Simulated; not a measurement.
HCl: several calculations on one system

### Relaxation

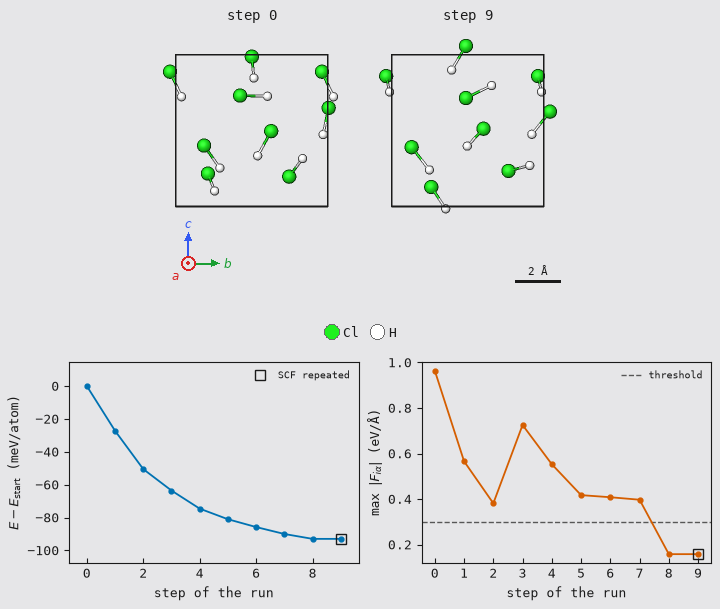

First and last geometry of a relaxation of an amorphous cell of composition HCl, with the history of the run. A ball-and-stick model of the cell of the calculation, seen along the a axis.

The cell holds 8 HCl. The run prepares the start of a later molecular dynamics calculation, from a guessed geometry.

These are results of an electronic-structure code, DFT PBE-D3(BJ), scalar-relativistic, plane waves, PAW, not measurements.

Input
```yaml
crystal:
  lattice:
    - [6.885202, 0.0, 0.0]
    - [0.0, 6.885202, 0.0]
    - [0.0, 0.0, 6.885202]
  atoms:
    - { symbol: Cl, position: [0.6282481, 0.747188, 0.1964681] }
    - { symbol: H, position: [0.7408992, 0.8347776, 0.3156218] }
    - { symbol: Cl, position: [0.0140514, 0.5011311, 0.9862159] }
    - { symbol: H, position: [0.1351904, 0.5146214, 0.8458479] }
    - { symbol: Cl, position: [0.1091503, -0.0371114, 0.8872052] }
    - { symbol: H, position: [0.1501052, 0.0386112, 0.7224369] }
    - { symbol: Cl, position: [0.5377762, 1.0068518, 0.648976] }
    - { symbol: H, position: [0.586576, 0.9702646, 0.4733634] }
    - { symbol: Cl, position: [0.3165807, 0.6285729, 0.4959634] }
    - { symbol: H, position: [0.2991347, 0.5395147, 0.3337163] }
    - { symbol: Cl, position: [0.6618388, 0.4237514, 0.7302821] }
    - { symbol: H, position: [0.6174733, 0.6042187, 0.7254781] }
    - { symbol: Cl, position: [0.9942221, 0.1869432, 0.400988] }
    - { symbol: H, position: [0.9490501, 0.2903911, 0.2532794] }
    - { symbol: Cl, position: [0.46216, 0.2122218, 0.2165584] }
    - { symbol: H, position: [0.6021502, 0.2562207, 0.102424] }
basis:
  ecutwfc: 420.0
kpoints:
  mp_grid: { grid: [1, 1, 1] }
hamiltonian:
  xc: pbe
  dispersion: d3bj
scf:
  occupations: { method: fermi_dirac, width: 0.02 }
  lower_state_search: "off"
relax:
  f_tol: 0.3
  max_steps: 15
  adjacent_minimum: "off"
```

Launched with:
```bash
dft run input.yaml --threads 1 --pin off --max-ram 3072MiB --backend cpu --events-out ev --progress --plain --runs-dir out
```

### Did the run converge, and what did it change?

It converged. The atom that moves furthest is H16 (1.08 Å along [−1 3 −3]). Largest moves by element: H 1.08 Å, Cl 0.72 Å. The cell doesn't change. Near-neighbour distances that change, for instance: Cl1–H2 1.280 → 1.323 Å, Cl13–H14 1.280 → 1.315 Å, Cl11–H12 1.280 → 1.298 Å. After 8 accepted moves (9 points after the start) the energy has fallen by 93.0 meV per atom. The largest force component goes from 0.96 to 0.16 eV/Å. 1 step only repeated the SCF at the same geometry.

Limits of the set-up: the periodic images lie only 6.9 Å apart, so the values are limited by the cell's size.

### Dynamics

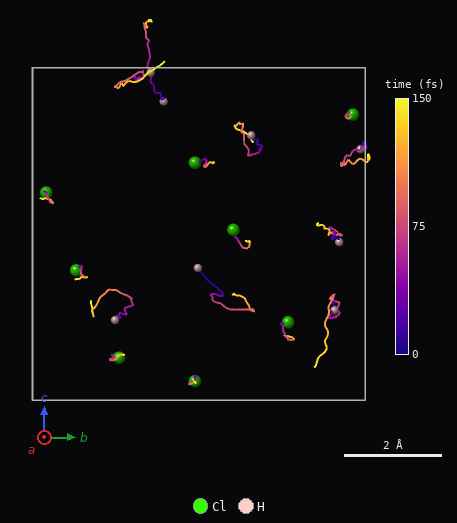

First-principles dynamics of a periodic cell with 8 HCl at 1.484 g/cm³, 150 fs long. Lines trace each atom's path, coloured by time; spheres stand at the starting positions. Seen along the a axis in the simulation cell.

These are results of DFT PBE-D3(BJ), scalar-relativistic, plane waves, PAW, not measurements. Set-up: plane-wave cutoff 420 eV; k-point mesh 1 × 1 × 1; Fermi-Dirac smearing 0.02 eV; Langevin thermostat (NVT); set temperature 400 K; time step 0.5 fs; friction 0.02 per fs.

Input
```yaml
crystal:
  lattice:
    - [6.885202, 0.0, 0.0]
    - [0.0, 6.885202, 0.0]
    - [0.0, 0.0, 6.885202]
  atoms:
    - { symbol: Cl, position: [0.66570768, 0.76879296, 0.23419182] }
    - { symbol: H, position: [0.7924607, 0.90859063, 0.27036668] }
    - { symbol: Cl, position: [0.04406471, 0.48845313, 1.057127] }
    - { symbol: H, position: [0.08318707, 0.39454045, 0.89806025] }
    - { symbol: Cl, position: [0.05031158, -0.03652282, 0.85849437] }
    - { symbol: H, position: [0.20866787, -0.01368057, 0.75427794] }
    - { symbol: Cl, position: [0.49175919, 1.04158272, 0.62434247] }
    - { symbol: H, position: [0.50699553, 0.92263527, 0.47494627] }
    - { symbol: Cl, position: [0.22036343, 0.60431874, 0.51188285] }
    - { symbol: H, position: [0.32505677, 0.49754438, 0.39739431] }
    - { symbol: Cl, position: [0.6931298, 0.48862724, 0.71386561] }
    - { symbol: H, position: [0.70737516, 0.65760422, 0.79617881] }
    - { symbol: Cl, position: [0.96721172, 0.13149766, 0.39029831] }
    - { symbol: H, position: [0.98873093, 0.24829143, 0.24081039] }
    - { symbol: Cl, position: [0.4882098, 0.26036922, 0.12786017] }
    - { symbol: H, position: [0.57137476, 0.35552415, -0.01527235] }
basis:
  ecutwfc: 420.0
kpoints:
  mp_grid: { grid: [1, 1, 1] }
hamiltonian:
  xc: pbe
  dispersion: d3bj
scf:
  occupations: { method: fermi_dirac, width: 0.02 }
  lower_state_search: "off"
md:
  timestep: 0.5
  n_steps: 300
  ensemble: nvt_langevin
  temperature: 400.0
  initial_velocities: maxwell_boltzmann
  seed: 220236
  friction: 0.02
```

Launched with:
```bash
dft run input.yaml --threads 1 --pin off --max-ram 3072MiB --backend cpu --events-out ev --progress --plain --runs-dir out
```

Question: What do the traces tell about the motion?

Answer: Root-mean-square distances from the starting positions over the second half, with the common drift of all atoms taken out: H 1.02 Å, Cl 0.37 Å. The heavy atoms stay within a fraction of a molecule's size of their starting places, while the hydrogen atoms travel further, as molecules turn; so short a run doesn't tell a liquid from a solid. The mean temperature in the second half is 336 K (standard deviation 47 K). The potential energy still changes at the end, so equilibrium isn't shown. The potential energy in the second half lies on average 39.6 meV per atom above the first frame.

Limits of the set-up: the periodic images lie only 6.9 Å apart, so the values are limited by the cell's size.

### Dynamics

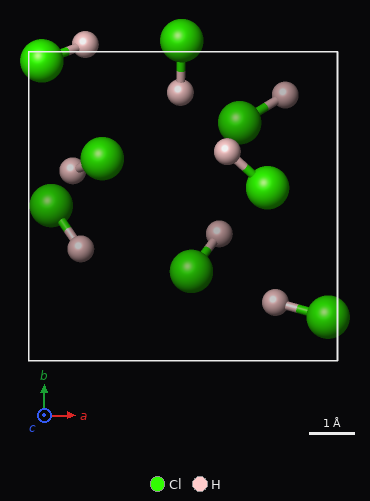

Starting frame of a dynamics run of a periodic cell with 8 HCl at 1.484 g/cm³. It starts from the last geometry of an earlier run, with fresh velocities. A ball-and-stick model of the simulation cell, seen along the c axis.

All numbers below come from an electronic-structure code, DFT PBE-D3(BJ), scalar-relativistic, plane waves, PAW.

Input file:
```yaml
crystal:
  lattice:
    - [6.885202, 0.0, 0.0]
    - [0.0, 6.885202, 0.0]
    - [0.0, 0.0, 6.885202]
  atoms:
    - { symbol: Cl, position: [0.67939875, 0.76702127, 0.20250932] }
    - { symbol: H, position: [0.82693857, 0.85654451, 0.10759443] }
    - { symbol: Cl, position: [0.06951091, 0.4986948, 1.06372139] }
    - { symbol: H, position: [0.16510282, 0.35846748, 1.1509717] }
    - { symbol: Cl, position: [0.03901903, -0.03281158, 0.87522586] }
    - { symbol: H, position: [0.17965189, 0.02016825, 0.74703392] }
    - { symbol: Cl, position: [0.4920019, 1.03271158, 0.61642576] }
    - { symbol: H, position: [0.48743199, 0.86502033, 0.53807198] }
    - { symbol: Cl, position: [0.23467314, 0.65056987, 0.48820262] }
    - { symbol: H, position: [0.13902024, 0.6111326, 0.32655796] }
    - { symbol: Cl, position: [0.76970565, 0.55643582, 0.72525413] }
    - { symbol: H, position: [0.63952998, 0.67331479, 0.78366304] }
    - { symbol: Cl, position: [0.9657952, 0.13759672, 0.37114538] }
    - { symbol: H, position: [0.79513285, 0.18510972, 0.30823522] }
    - { symbol: Cl, position: [0.52333001, 0.28562285, 0.14525613] }
    - { symbol: H, position: [0.61346006, 0.40716494, 0.0278373] }
basis:
  ecutwfc: 420.0
kpoints:
  mp_grid: { grid: [1, 1, 1] }
hamiltonian:
  xc: pbe
  dispersion: d3bj
scf:
  occupations: { method: fermi_dirac, width: 0.02 }
  lower_state_search: "off"
md:
  timestep: 0.5
  n_steps: 400
  ensemble: nvt_nose_hoover
  temperature: 400.0
  initial_velocities: maxwell_boltzmann
  seed: 584757
  nose_hoover: { tau: 50.0, chain_length: 3 }
```

Run as
```bash
dft run input.yaml --threads 1 --pin off --max-ram 3072MiB --backend cpu --events-out ev --progress --plain --runs-dir out
```

Question: Predict how the run goes.

Answer: Over the second half the temperature averages 451 K (spread ±52 K). The potential energy in the second half lies on average 13.5 meV per atom above the first frame. In the second half of the run the atoms are, in the root-mean-square, this far from where they began (common drift taken out): H 1.59 Å, Cl 0.68 Å. The heavy atoms stay within a fraction of a molecule's size of their starting places, while the hydrogen atoms travel further, as molecules turn; so short a run doesn't tell a liquid from a solid.

Along the run (each row but the first and the last is the mean over the interval that it begins):

```csv
time (fs),potential energy (meV/atom),T (K)
0.0,0.0,400
33.0,0.7,402
66.0,2.5,419
99.0,6.2,445
132.0,15.3,433
165.0,18.8,469
198.0,16.5,505
```

The paths of the atoms:

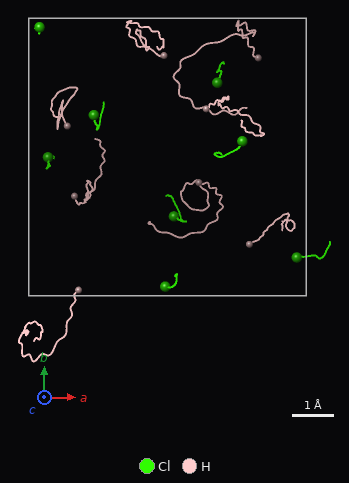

Limits of the set-up: the periodic images lie only 6.9 Å apart, so the values are limited by the cell's size.

Wall-clock times with 16 atoms in the input: PBE-D3(BJ) relaxation, 10 s; PBE-D3(BJ) dynamics run (2 runs), 4.3 to 5.3 min each. They ran on one thread of Intel Xeon Platinum 8488C (Sapphire Rapids). This isn't a like-for-like benchmark. The hosts were shared, and the program was a development build.
